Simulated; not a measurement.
# C₂H₅Si₂ (charge +1): geometry relaxation (part 2 of 2)

Continued. System: C₂H₅Si₂, charge +1. Method: RKS PBE-D4/def2-SVP.

Geometry of the input (Å):
```
Si -0.0261  1.5282  -1.1376
C  -0.0142  0.1180  -0.0735
C  0.7190  -1.0224  -0.0734
Si -0.4617  -1.0085  1.3200
H  1.2887  -1.8092  -0.4976
H  -0.9474  2.6533  -0.9066
H  1.5059  -1.4212  -0.7048
H  0.0365  -0.6780  2.6646
H  -1.7001  -1.7952  1.2043
```

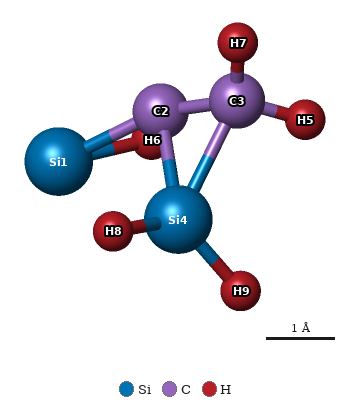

**Figure 1.** The geometry at step 16 of the log (ball-and-stick view, seen at a tilt; atoms are numbered from 1 in the order of the input).

## Trajectory as extended XYZ, continued
```
9
Properties=species:S:1:pos:R:3:forces:R:3 step=7 energy=-17881.21987
Si    0.3512    1.9820   -0.5916   -1.1706  -1.0837   0.1813
C     0.0594    0.1556   -0.1228   -0.3749   1.2650  -0.7936
C     0.6706   -1.1300   -0.1900    1.9919  -1.0903  -1.4085
Si   -0.4134   -0.8816    1.3638    0.0678  -0.2920   0.4009
H     0.6960   -2.1401   -0.7558   -1.3269   0.7477   0.7094
H    -1.1529    1.8993   -1.2409    1.0506  -0.1216   0.3408
H     1.7328   -1.0250   -0.6293   -0.3944   0.3792   0.8020
H     0.1168   -0.5997    2.7268    0.0403   0.1420  -0.0728
H    -1.6600   -1.6955    1.2352    0.1162   0.0536  -0.1596
9
Properties=species:S:1:pos:R:3:forces:R:3 step=8 energy=-17881.77474
Si    0.3129    1.9624   -0.4920   -0.9506  -0.8074   0.0615
C     0.0454    0.1601   -0.1721    0.0167   0.6311  -0.4405
C     0.7218   -1.1245   -0.2386    0.5230  -0.0080  -0.3912
Si   -0.3657   -0.8901    1.3404   -0.0440  -0.2731   0.2117
H     0.5051   -2.1027   -0.7444   -0.7629   0.3196   0.3043
H    -1.1002    1.7884   -1.2568    0.7721  -0.0190   0.2765
H     1.7770   -0.9754   -0.5495    0.2281  -0.0239   0.2297
H     0.1299   -0.5696    2.7100    0.0427   0.1797  -0.1299
H    -1.6256   -1.6835    1.1982    0.1750   0.0009  -0.1220
9
Properties=species:S:1:pos:R:3:forces:R:3 step=9 energy=-17881.97870
Si    0.2434    1.9460   -0.3859   -0.5518  -0.0870   0.0735
C     0.0446    0.1718   -0.1991    0.2997  -0.0713  -0.2047
C     0.7460   -1.0989   -0.2676    1.1313  -0.4043  -0.6986
Si   -0.3390   -0.8990    1.3261   -0.1229  -0.1643   0.0880
H     0.3110   -2.0617   -0.7265    0.2283   1.0207   0.5131
H    -1.0408    1.7078   -1.2735    0.3644   0.0247   0.1024
H     1.8783   -0.9883   -0.5149   -1.4865  -0.4355   0.2668
H     0.1392   -0.5043    2.6840    0.0018   0.1246  -0.1450
H    -1.5820   -1.7084    1.1526    0.1358  -0.0077   0.0046
9
Properties=species:S:1:pos:R:3:forces:R:3 step=10 energy=-17882.12501
Si    0.1392    1.9511   -0.2152   -0.3237  -0.0375   0.0046
C     0.1039    0.1672   -0.2009    0.0150   0.2367  -0.3649
C     0.7791   -1.0775   -0.3100    0.6325  -0.3713  -0.3569
Si   -0.2804   -0.9556    1.2812   -0.5268   0.4717   0.7900
H     0.2273   -2.0188   -0.5948    0.2020   0.3587  -0.1302
H    -0.9807    1.6381   -1.2726    0.1941   0.0377   0.1337
H     1.8619   -1.0622   -0.5858   -0.3537  -0.3466   0.0414
H     0.1068   -0.3821    2.6129    0.0352  -0.1733  -0.1800
H    -1.5565   -1.6952    1.0805    0.1255  -0.1760   0.0623
9
Properties=species:S:1:pos:R:3:forces:R:3 step=11 energy=-17882.20277
Si    0.0795    1.9730   -0.1534   -0.3469  -0.1908  -0.0553
C     0.1487    0.1905   -0.2436    0.2904  -0.3150   0.2298
C     0.8095   -1.0712   -0.3398   -0.9332   0.0798   0.5141
Si   -0.3229   -0.9060    1.3108    0.1976   0.4459  -0.6300
H     0.1805   -1.9415   -0.6587    0.1884   0.0418  -0.0211
H    -0.9444    1.6041   -1.2997    0.2096   0.0612   0.1830
H     1.8769   -1.1617   -0.5815    0.2478  -0.0578  -0.0901
H     0.0983   -0.3499    2.6372    0.0130  -0.1022  -0.1851
H    -1.5255   -1.7723    1.1241    0.1332   0.0370   0.0547
9
Properties=species:S:1:pos:R:3:forces:R:3 step=12 energy=-17882.26237
Si    0.0166    1.9642   -0.0902   -0.1748  -0.2345   0.0111
C     0.1631    0.1915   -0.2523    0.4072   0.2246  -0.2994
C     0.7938   -1.0797   -0.3241   -0.2440   0.0557   0.1073
Si   -0.3400   -0.8439    1.2720   -0.1482  -0.1295   0.0751
H     0.1704   -1.9253   -0.6910   -0.0098  -0.1232   0.0312
H    -0.9197    1.5815   -1.2936    0.0849  -0.0020   0.1288
H     1.8709   -1.2154   -0.5331    0.0502   0.1106  -0.0514
H     0.1413   -0.3307    2.5875   -0.0236  -0.0256  -0.0782
H    -1.4958   -1.7774    1.1202    0.0581   0.1239   0.0755
9
Properties=species:S:1:pos:R:3:forces:R:3 step=13 energy=-17882.31259
Si   -0.0507    1.9382   -0.0041   -0.0643  -0.4799   0.0302
C     0.2295    0.1954   -0.2882    0.1308   0.4901  -0.1792
C     0.8168   -1.0909   -0.3368   -0.1987  -0.0061   0.0328
Si   -0.3422   -0.8273    1.2358    0.0333   0.2009   0.2058
H     0.1920   -1.9396   -0.6945   -0.0286  -0.0805  -0.0999
H    -0.9321    1.4937   -1.2258    0.0501  -0.0538   0.0247
H     1.8949   -1.2312   -0.5435    0.0443   0.0056   0.0610
H     0.1538   -0.3018    2.5404   -0.0113  -0.0769  -0.0464
H    -1.5613   -1.6714    1.1120    0.0442   0.0007  -0.0291
9
Properties=species:S:1:pos:R:3:forces:R:3 step=14 energy=-17882.39743
Si   -0.1743    1.8793    0.1348    0.1498  -0.9189  -0.1623
C     0.3222    0.2177   -0.3544   -0.2757   0.9686   0.1665
C     0.8233   -1.1038   -0.3561   -0.0309  -0.1115  -0.1160
Si   -0.3434   -0.7496    1.1964    0.0310   0.2688   0.2030
H     0.1884   -1.9303   -0.7548    0.0424   0.0518  -0.1263
H    -0.9250    1.3495   -1.1564    0.1227  -0.1810  -0.0208
H     1.9129   -1.2833   -0.5012   -0.1403  -0.0048   0.1254
H     0.1935   -0.2698    2.4982    0.0599  -0.0871  -0.0037
H    -1.5969   -1.5447    1.0889    0.0410   0.0141  -0.0659
9
Properties=species:S:1:pos:R:3:forces:R:3 step=15 energy=-17882.51983
Si   -0.2929    1.8142    0.2397    0.3972  -0.8079  -0.3246
C     0.3794    0.2514   -0.3922   -0.7733   1.2841   0.3136
C     0.8094   -1.1007   -0.3709   -0.0536  -0.1526  -0.2341
Si   -0.3471   -0.6672    1.1809    0.0297   0.0624   0.2103
H     0.1827   -1.8928   -0.8511    0.1273   0.1673  -0.0594
H    -0.8752    1.1643   -1.1218    0.3961  -0.5039   0.0214
H     1.9055   -1.3095   -0.4375   -0.2521   0.0237   0.1443
H     0.2678   -0.2755    2.4799    0.0581  -0.1136  -0.0438
H    -1.6291   -1.4192    1.0684    0.0706   0.0404  -0.0278
9
Properties=species:S:1:pos:R:3:forces:R:3 step=16 energy=-17882.79659
Si   -0.3261    1.8030    0.2639    0.3330   0.0790   0.1788
C     0.3565    0.2887   -0.3988   -1.0497   1.2481  -0.1328
C     0.7783   -1.0736   -0.3900   -0.1601  -0.1625   0.0345
Si   -0.3494   -0.6365    1.1833    0.1352  -0.1766   0.1035
H     0.1795   -1.8528   -0.8998   -0.0275   0.0292  -0.2667
H    -0.7777    0.9970   -1.0983    0.7529  -1.0930  -0.0192
H     1.8676   -1.2891   -0.4034   -0.0516   0.0687   0.1576
H     0.3107   -0.2991    2.4765    0.0409  -0.0638  -0.0821
H    -1.6386   -1.3725    1.0621    0.0269   0.0709   0.0265
9
Properties=species:S:1:pos:R:3:forces:R:3 step=17 energy=-17883.21399
Si   -0.3412    1.8259    0.2882    0.3039   0.4199   0.3812
C     0.3263    0.3290   -0.4032   -1.2438   0.9832  -0.4852
C     0.7427   -1.0503   -0.4030    0.0723  -0.3941   0.1178
Si   -0.3466   -0.6305    1.1872    0.1697  -0.2937  -0.1155
H     0.1724   -1.8231   -0.9653    0.1113   0.2777  -0.1925
H    -0.6850    0.8269   -1.0783    0.8725  -1.1940   0.0858
H     1.8390   -1.2621   -0.3653   -0.3072   0.1167   0.1850
H     0.3441   -0.3151    2.4678    0.0533  -0.0166  -0.0632
H    -1.6509   -1.3356    1.0672   -0.0320   0.1008   0.0866
9
Properties=species:S:1:pos:R:3:forces:R:3 step=18 energy=-17883.54288
Si   -0.3351    1.8582    0.3086    0.3114   0.2108   0.2401
C     0.3040    0.3548   -0.4027   -1.0294   0.6035  -0.4566
C     0.7106   -1.0386   -0.4003    0.3329  -0.4334   0.0028
Si   -0.3436   -0.6453    1.1875   -0.0193  -0.2927  -0.1424
H     0.1977   -1.7591   -1.0843    0.2233   0.3209   0.1283
H    -0.6399    0.6373   -1.0776    0.3888  -0.4752   0.0646
H     1.8018   -1.2269   -0.2838   -0.2331  -0.0360   0.1237
H     0.3968   -0.3433    2.4452    0.0194  -0.0138  -0.0758
H    -1.6917   -1.2720    1.1027    0.0060   0.1158   0.1152
9
Properties=species:S:1:pos:R:3:forces:R:3 step=19 energy=-17883.68751
Si   -0.2540    1.8981    0.3697    0.2755  -0.0053   0.1397
C     0.2016    0.3710   -0.4414    0.7327  -0.1767   0.5909
C     0.7156   -1.0215   -0.4103    0.3324   0.1777   0.2576
Si   -0.3574   -0.7143    1.1377   -0.3160  -0.1019   0.1949
H     0.3252   -1.7041   -1.1784    0.0240  -0.1416  -0.1067
H    -0.6850    0.4560   -1.0782   -1.0158   0.0997  -0.9475
H     1.7861   -1.1802   -0.1428   -0.2553   0.1112  -0.1354
H     0.4640   -0.4031    2.3416   -0.0468   0.0193   0.0177
H    -1.7955   -1.1370    1.1976    0.2693   0.0177  -0.0112
9
Properties=species:S:1:pos:R:3:forces:R:3 step=20 energy=-17883.76185
Si   -0.0580    1.8928    0.4085    0.0734   0.0778   0.0483
C     0.1501    0.3563   -0.4939   -0.1870   0.0395   0.6098
C     0.7038   -1.0132   -0.3902    0.1593  -0.1303  -0.3218
Si   -0.3769   -0.7348    1.1499    0.0172   0.0763  -0.1211
H     0.3656   -1.7201   -1.1706    0.0705  -0.0852   0.1320
H    -0.7838    0.4310   -1.1062   -0.1705   0.0337  -0.3689
H     1.7839   -1.0814   -0.1600   -0.0416  -0.0598   0.0398
H     0.4131   -0.3814    2.3666   -0.0109   0.0073  -0.0341
H    -1.7972   -1.1841    1.1913    0.0897   0.0407   0.0158
9
Properties=species:S:1:pos:R:3:forces:R:3 step=21 energy=-17883.73408 accepted=F
Si    0.1166    1.9584    0.3971   -0.1095  -0.6900  -0.1308
C     0.0153    0.3351   -0.4263    0.2972   0.7845  -0.4276
C     0.7036   -1.0001   -0.3992   -0.3513  -0.1894   0.0543
Si   -0.3786   -0.8084    1.1511    0.2539   0.0586  -0.0878
H     0.4005   -1.7471   -1.1670    0.0602   0.2492   0.2017
H    -0.8317    0.4496   -1.1667    0.1237  -0.1489   0.2668
H     1.7803   -1.0199   -0.1548    0.0238   0.0548  -0.0372
H     0.3717   -0.3596    2.3542    0.0514   0.0300   0.0868
H    -1.7773   -1.2429    1.2070   -0.3494  -0.1489   0.0738
9
Properties=species:S:1:pos:R:3:forces:R:3 step=22 energy=-17883.78220
Si   -0.0246    1.9007    0.4414    0.0287  -0.0200   0.0261
C     0.1227    0.3666   -0.4887   -0.1167  -0.0715   0.1826
C     0.6957   -1.0073   -0.3993    0.1643   0.0304  -0.0747
Si   -0.3928   -0.7260    1.1300    0.0731  -0.0385   0.2004
H     0.3671   -1.7254   -1.1694    0.0032  -0.0508   0.0106
H    -0.7529    0.4476   -1.1857   -0.0760   0.0643  -0.1077
H     1.7727   -1.0792   -0.1557   -0.0447  -0.0169   0.0296
H     0.3913   -0.3733    2.3579    0.0311   0.0554  -0.1522
H    -1.7786   -1.2386    1.2649   -0.0631   0.0474  -0.1149
9
Properties=species:S:1:pos:R:3:forces:R:3 step=23 energy=-17883.78936
Si    0.0282    1.8800    0.4909   -0.0187  -0.1159  -0.0439
C     0.0767    0.3517   -0.4690   -0.0723   0.0783  -0.2171
C     0.7019   -1.0079   -0.4006   -0.0761   0.0577   0.0015
Si   -0.3851   -0.7595    1.1351   -0.4688  -0.1922  -0.0699
H     0.3894   -1.7439   -1.1619   -0.0011   0.0272  -0.0007
H    -0.7843    0.4487   -1.1959    0.1756  -0.0253   0.1705
H     1.7771   -1.0548   -0.1517    0.0122   0.0079   0.0133
H     0.4087   -0.3173    2.3101    0.0852   0.0437   0.1466
H    -1.8119   -1.2319    1.2384    0.3640   0.1187  -0.0003
9
Properties=species:S:1:pos:R:3:forces:R:3 step=24 energy=-17883.79686
Si    0.0117    1.8738    0.4850   -0.0088   0.0211   0.0388
C     0.0854    0.3553   -0.4770   -0.0211  -0.0511  -0.0264
C     0.6969   -1.0053   -0.4021    0.0005  -0.0309  -0.0012
Si   -0.3918   -0.7617    1.1327    0.0135   0.0511   0.0029
H     0.3860   -1.7385   -1.1660    0.0110   0.0069  -0.0126
H    -0.7717    0.4503   -1.1972    0.0056   0.0015   0.0068
H     1.7692   -1.0592   -0.1413    0.0102  -0.0020  -0.0082
H     0.4123   -0.3242    2.3143   -0.0025   0.0012   0.0054
H    -1.7974   -1.2254    1.2470   -0.0085   0.0021  -0.0055
9
Properties=species:S:1:pos:R:3:forces:R:3 step=25 energy=-17883.79731
Si    0.0037    1.8676    0.4938    0.0018  -0.0030   0.0046
C     0.0863    0.3527   -0.4778   -0.0001  -0.0138  -0.0094
C     0.6976   -1.0087   -0.4032    0.0049   0.0199  -0.0031
Si   -0.3903   -0.7569    1.1333   -0.0106   0.0071  -0.0026
H     0.3886   -1.7385   -1.1710   -0.0045  -0.0074   0.0031
H    -0.7706    0.4479   -1.1982    0.0048   0.0020   0.0091
H     1.7708   -1.0624   -0.1452    0.0027   0.0007   0.0045
H     0.4120   -0.3201    2.3170    0.0062   0.0005  -0.0077
H    -1.7973   -1.2165    1.2465   -0.0050  -0.0059   0.0016
```

## Results in brief

| quantity | value |
| --- | --- |
| outcome | converged |
| total energy | −17883.7973 eV |
| mean-field energy | −17883.5973 eV |
| dispersion energy | −0.2000 eV |
| SCF solution under orbital rotations | stable |
| largest force (length of the vector) at the end | 0.021 eV/Å |
| wall time | 34 s (CPU time 64 s) |
| peak memory | 0.16 GiB |

Hardware: 2 threads of Arm Neoverse V2. The host was shared, and the program was a development build.
